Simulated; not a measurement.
## Geometry relaxation of GeH$_{3}$F$_{2}$

System: GeH$_{3}$F$_{2}$, multiplicity 2.
Method: UKS B3LYP-D4/def2-SVP.

The input holds or restrains some coordinates. It belongs to a series of runs on one base structure; here: pulled along the bonds that form and break, towards end A. Figures and captions count atoms from 1; the log counts them from 0 in places.

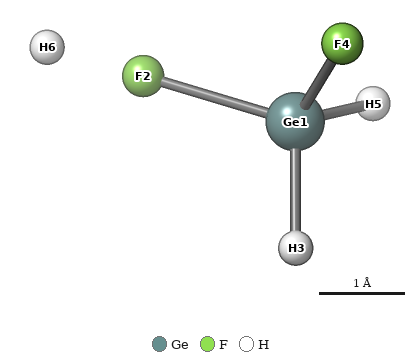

*The starting structure (ball-and-stick view, seen at a tilt; atoms are numbered from 1 in the order of the input). Sticks mark near contacts.*

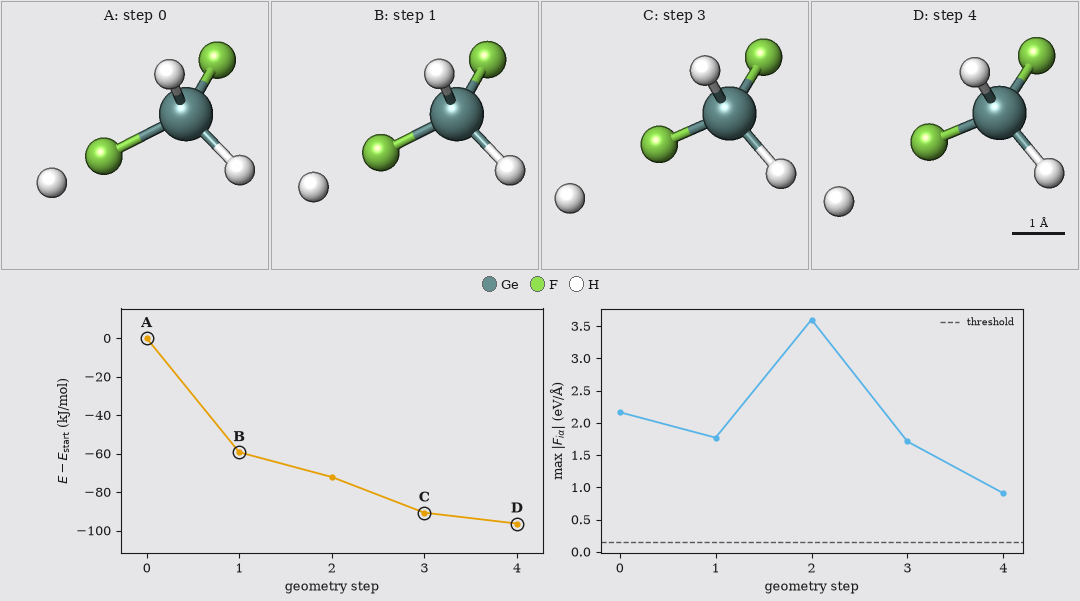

*Frames of the restrained relaxation (ball-and-stick view, seen at a tilt) above the curves, on which the letters mark them (the first geometry is step 0 here and step 1 in the log).*

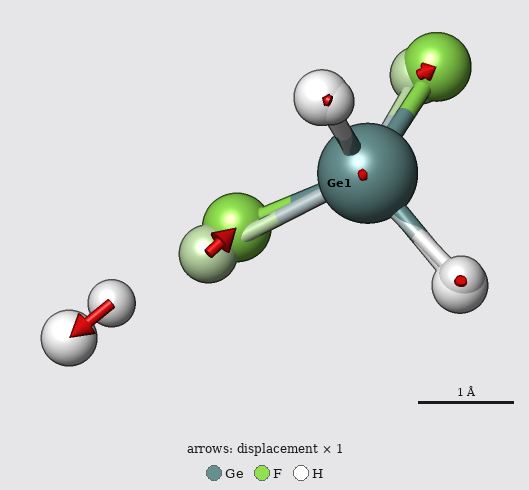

*Start (faint) and end (solid) with the displacements as red arrows, at true length (ball-and-stick view, seen at a tilt). The two geometries are laid on each other by the best rigid fit.*

The energy falls by 96.4 kJ/mol in 4 geometry steps. The largest force component goes from 2.2 to 0.91 eV/Å. The largest move after the best rigid fit is that of H6, 0.58 Å. By element the largest moves are H 0.58 Å, F 0.42 Å, Ge 0.09 Å. Distances before and after: Ge1–F2 1.930 → 1.710 Å, Ge1–F4 1.679 → 1.735 Å, Ge1–H3 1.550 → 1.538 Å. Among the angles that change: H3–Ge1–H5 109.5° → 120.1°, F2–Ge1–F4 109.5° → 103.9°. (Atoms are counted from 1 in the order of the input.)

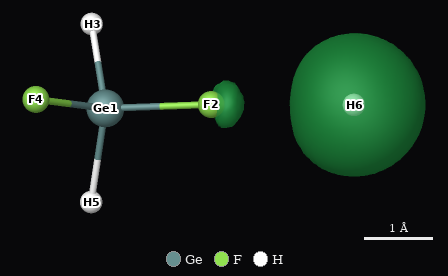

*Isosurface of the spin density at +0.04 e/Å³ (green), seen face on.*

The unpaired spin (1 electron) lies mostly on H6 (about 0.9), in electrons by Hirshfeld's partition.

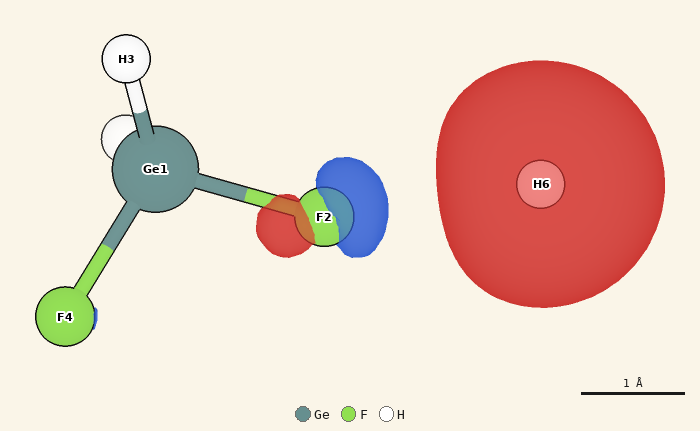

*One frontier orbital at ±0.15 Å⁻³ᐟ² (red and blue are the two phases), seen from the side.*

The HOMO (α), at −7.71 eV. By Hirshfeld shares it lies mainly on H6 (90 %).

These pictures come from the run below.

The input
```yaml
crystal:
  periodic: [false, false, false]
  atoms:
    - { symbol: Ge, position_ang: [0.0, 0.0, 0.0] }
    - { symbol: F, position_ang: [0.0, 0.0, 1.93] }
    - { symbol: H, position_ang: [1.4616, 0.0, -0.5162] }
    - { symbol: F, position_ang: [-0.7913, 1.3709, -0.5594] }
    - { symbol: H, position_ang: [-0.73, -1.2648, -0.5162] }
    - { symbol: H, position_ang: [0.0, 0.0, 3.15] }
magnetization:
  spin_polarized: true
  initial_magnetization: 1
basis:
  gaussian: { orbitals: def2-SVP }
hamiltonian:
  xc: b3lyp
  dispersion: d4
relax:
  f_tol: 0.15
  max_steps: 25
  restrain:
    - { distance: [1, 5], at: 2.12, k: 30.0 }
    - { distance: [0, 1], at: 1.68, k: 30.0 }
output:
  orbitals: {}
```

Launched with:
```bash
dft run input.yaml --threads 2 --pin off --max-ram 3072MiB --backend cpu --events-out ev --progress --plain --runs-dir out
```

Output
```
The last accepted step is kept in [file] (removed where the run ends without a failure and the disk answers)
Engine: dft, x86_64-unknown-linux-gnu
Functional definition: B3LYP
  parameter a0 = 0.2
  parameter ax = 0.72
  parameter ac = 0.81
  exchange = (1 - a0 - ax)*slater_x + ax*b88_x + a0*exact_x
  correlation = (1 - ac)*vwn_rpa_c + ac*lyp_c
786 factors; integrals over basis functions are off by at most 3.9e-4 eV
mean field evaluation 1: about -61985.9280 eV, gradient 2.9e1 eV
mean field evaluation 2: about -61980.9705 eV, gradient 5.1e1 eV
mean field evaluation 4: about -61988.5914 eV, gradient 1.7e0 eV
mean field evaluation 8: about -61988.6103 eV, gradient 6.4e-2 eV
mean field evaluation 16: about -61988.6104 eV, gradient 5.7e-5 eV
mean field -61988.61035950 eV, -2278.0394133225 hartree, gradient 5.7e-5 eV, S^2 0.755204; 0 other end points of the search recorded, 0 dependent functions left out
the calculation of the forces begins
reference -61988.61059995 eV, -2278.0394221588 hartree; 27, 26 occupied and 48, 49 virtual orbitals, 786 factors
relax step   1: F+E_penalty+E_count = -61988.72349486 eV  Δ(F+E_penalty+E_count) = +0.000e0 eV  max|allowed force component| = 2.164e0 eV/Å  E_restraint = 13.08750000 eV  max|allowed force component, restraints' pulls added| = 3.503e1 eV/Å  Δτ_max = 0.0000 Å  (27 SCF iters, accepted)
  distance F 1 - H 5 = 1.2200 Å
  distance Ge 0 - F 1 = 1.9300 Å
these checks for a lower state are left out or cut short: starts, cluster_reference, orbital_swaps, neighbouring_geometries, increment
786 factors; integrals over basis functions are off by at most 5.7e-4 eV
mean field -61989.22092584 eV, -2278.0618512216 hartree, gradient 2.1e-5 eV, S^2 0.751120; 0 other end points of the search recorded, 0 dependent functions left out
the calculation of the forces begins
reference -61989.22116761 eV, -2278.0618601065 hartree; 27, 26 occupied and 48, 49 virtual orbitals, 786 factors
relax step   2: F+E_penalty+E_count = -61989.33814003 eV  Δ(F+E_penalty+E_count) = -6.146e-1 eV  max|allowed force component| = 1.770e0 eV/Å  E_restraint = 4.53471592 eV  max|allowed force component, restraints' pulls added| = 2.112e1 eV/Å  Δτ_max = 0.1949 Å  (34 SCF iters, accepted)
  distance F 1 - H 5 = 1.5804 Å
  distance Ge 0 - F 1 = 1.7854 Å
these checks for a lower state are left out or cut short: starts, cluster_reference, orbital_swaps, neighbouring_geometries, increment
786 factors; integrals over basis functions are off by at most 8.7e-4 eV
mean field -61989.35525074 eV, -2278.0667875706 hartree, gradient 1.1e-5 eV, S^2 0.750276; 0 other end points of the search recorded, 0 dependent functions left out
the calculation of the forces begins
reference -61989.35549627 eV, -2278.0667965935 hartree; 27, 26 occupied and 48, 49 virtual orbitals, 786 factors
relax step   3: F+E_penalty+E_count = -61989.47154621 eV  Δ(F+E_penalty+E_count) = -1.334e-1 eV  max|allowed force component| = 3.600e0 eV/Å  E_restraint = 0.43696199 eV  max|allowed force component, restraints' pulls added| = 5.444e0 eV/Å  Δτ_max = 0.1950 Å  (29 SCF iters, accepted)
  distance F 1 - H 5 = 1.9545 Å
  distance Ge 0 - F 1 = 1.6382 Å
these checks for a lower state are left out or cut short: starts, cluster_reference, orbital_swaps, neighbouring_geometries, increment
786 factors; integrals over basis functions are off by at most 7.6e-4 eV
mean field evaluation 32: about -61989.3629 eV, gradient 7.3e0 eV
mean field -61989.54903751 eV, -2278.0739091032 hartree, gradient 2.0e-5 eV, S^2 0.750211; 0 other end points of the search recorded, 0 dependent functions left out
the calculation of the forces begins
reference -61989.54928550 eV, -2278.0739182166 hartree; 27, 26 occupied and 48, 49 virtual orbitals, 786 factors
relax step   4: F+E_penalty+E_count = -61989.66369696 eV  Δ(F+E_penalty+E_count) = -1.922e-1 eV  max|allowed force component| = 1.710e0 eV/Å  E_restraint = 0.02167850 eV  max|allowed force component, restraints' pulls added| = 1.450e0 eV/Å  Δτ_max = 0.2000 Å  (29 SCF iters, accepted)
  distance F 1 - H 5 = 2.0830 Å
  distance Ge 0 - F 1 = 1.6888 Å
these checks for a lower state are left out or cut short: starts, cluster_reference, orbital_swaps, neighbouring_geometries, increment
786 factors; integrals over basis functions are off by at most 6.8e-4 eV
mean field -61989.60834723 eV, -2278.0760886951 hartree, gradient 7.7e-5 eV, S^2 0.750202; 0 other end points of the search recorded, 0 dependent functions left out
the calculation of the forces begins
reference -61989.60859263 eV, -2278.0760977132 hartree; 27, 26 occupied and 48, 49 virtual orbitals, 786 factors
relax step   5: F+E_penalty+E_count = -61989.72236260 eV  Δ(F+E_penalty+E_count) = -5.867e-2 eV  max|allowed force component| = 9.078e-1 eV/Å  E_restraint = 0.01433957 eV  max|allowed force component, restraints' pulls added| = 1.083e-1 eV/Å  Δτ_max = 0.0967 Å  (25 SCF iters, accepted)
  distance F 1 - H 5 = 2.1270 Å
  distance Ge 0 - F 1 = 1.7101 Å
786 factors; integrals over basis functions are off by at most 6.8e-4 eV
mean field -61989.60834723 eV, -2278.0760886951 hartree, gradient 7.7e-5 eV, S^2 0.750202; 1 other end points of the search recorded, 0 dependent functions left out
the calculation of the forces begins
reference -61989.60859263 eV, -2278.0760977132 hartree; 27, 26 occupied and 48, 49 virtual orbitals, 786 factors
Total energy: -61989.72260800 eV, -2278.0802877007 hartree
Atom 0 at     0.014650    -0.026156    -0.082728 Å, force     0.091203    -0.143771    -0.907770 eV/Å
Atom 1 at    -0.143347     0.242276     1.598774 Å, force    -0.092785     0.154299     0.732814 eV/Å
Atom 2 at     1.508979     0.053003    -0.439408 Å, force    -0.108259    -0.047242     0.008741 eV/Å
Atom 3 at    -0.774602     1.342273    -0.799752 Å, force    -0.012849     0.021664    -0.071264 eV/Å
Atom 4 at    -0.798728    -1.280564    -0.444063 Å, force     0.091994     0.066806     0.009025 eV/Å
Atom 5 at     0.133348    -0.224732     3.655377 Å, force     0.030697    -0.051755     0.228454 eV/Å
Dipole moment:     0.236697    -0.409630    -0.275555 e Å
```

Trajectory as extended XYZ (Å, eV, eV/Å), 5 frames, from step=1 to step=5
```
6
Properties=species:S:1:pos:R:3:forces:R:3 step=1 energy=-61988.72349
Ge    0.0000    0.0000    0.0000    1.2684  -2.1644   0.4367
F     0.0000    0.0000    1.9300   -0.0480   0.0826  -0.5285
H     1.4616    0.0000   -0.5162   -0.0051   0.1999   0.0561
F    -0.7913    1.3709   -0.5594   -1.0388   1.7990  -0.6946
H    -0.7300   -1.2648   -0.5162   -0.1800   0.0891   0.0501
H     0.0000    0.0000    3.1500    0.0035  -0.0062   0.6802
6
Properties=species:S:1:pos:R:3:forces:R:3 step=2 energy=-61989.33814
Ge    0.0095   -0.0160   -0.0208    0.7058  -1.2083   0.3405
F    -0.0001    0.0002    1.7645   -0.0591   0.1028  -1.7696
H     1.4671    0.0054   -0.5174   -0.0253   0.2261   0.1734
F    -0.7984    1.3832   -0.5655   -0.4334   0.7512  -0.1281
H    -0.7376   -1.2671   -0.5175   -0.1874   0.1272   0.1704
H    -0.0002    0.0003    3.3449   -0.0006   0.0010   1.2135
6
Properties=species:S:1:pos:R:3:forces:R:3 step=3 energy=-61989.47155
Ge    0.0177   -0.0300   -0.0525    0.4836  -0.8310  -3.5998
F    -0.0010    0.0018    1.5853   -0.0943   0.1629   3.5149
H     1.4691    0.0122   -0.5118    0.2090   0.1834  -0.0906
F    -0.8005    1.3869   -0.5607   -0.3324   0.5767  -0.2116
H    -0.7445   -1.2656   -0.5120   -0.2652  -0.0934  -0.0923
H    -0.0005    0.0009    3.5398   -0.0008   0.0013   0.4794
6
Properties=species:S:1:pos:R:3:forces:R:3 step=4 energy=-61989.66370
Ge    0.0231   -0.0409   -0.0833    0.3097  -0.5210  -1.7101
F    -0.0977    0.1576    1.5894   -0.1132   0.1871   1.4683
H     1.5327    0.0732   -0.4663   -0.4718  -0.1356   0.0619
F    -0.7794    1.3517   -0.7207   -0.1005   0.1765  -0.1626
H    -0.8283   -1.2901   -0.4727    0.3502   0.3345   0.0595
H     0.0899   -0.1455    3.6417    0.0257  -0.0413   0.2829
6
Properties=species:S:1:pos:R:3:forces:R:3 step=5 energy=-61989.72236
Ge    0.0146   -0.0262   -0.0827    0.0912  -0.1438  -0.9078
F    -0.1433    0.2423    1.5988   -0.0928   0.1543   0.7328
H     1.5090    0.0530   -0.4394   -0.1083  -0.0472   0.0087
F    -0.7746    1.3423   -0.7998   -0.0128   0.0217  -0.0713
H    -0.7987   -1.2806   -0.4441    0.0920   0.0668   0.0090
H     0.1333   -0.2247    3.6554    0.0307  -0.0518   0.2285
```

Key numbers

- outcome: converged under the restraints of the input
- total energy: −61989.7226 eV
- mean-field energy: −61989.6086 eV
- ⟨S²⟩: 0.750
- largest force (length of the vector) at the end, held atoms and coordinates included: 0.924 eV/Å
- hardware: 2 threads of Intel Xeon (Granite Rapids), 32 GiB of memory available, shared host
- wall time: 7.2 s (CPU time 13 s)
- peak memory: 0.24 GiB
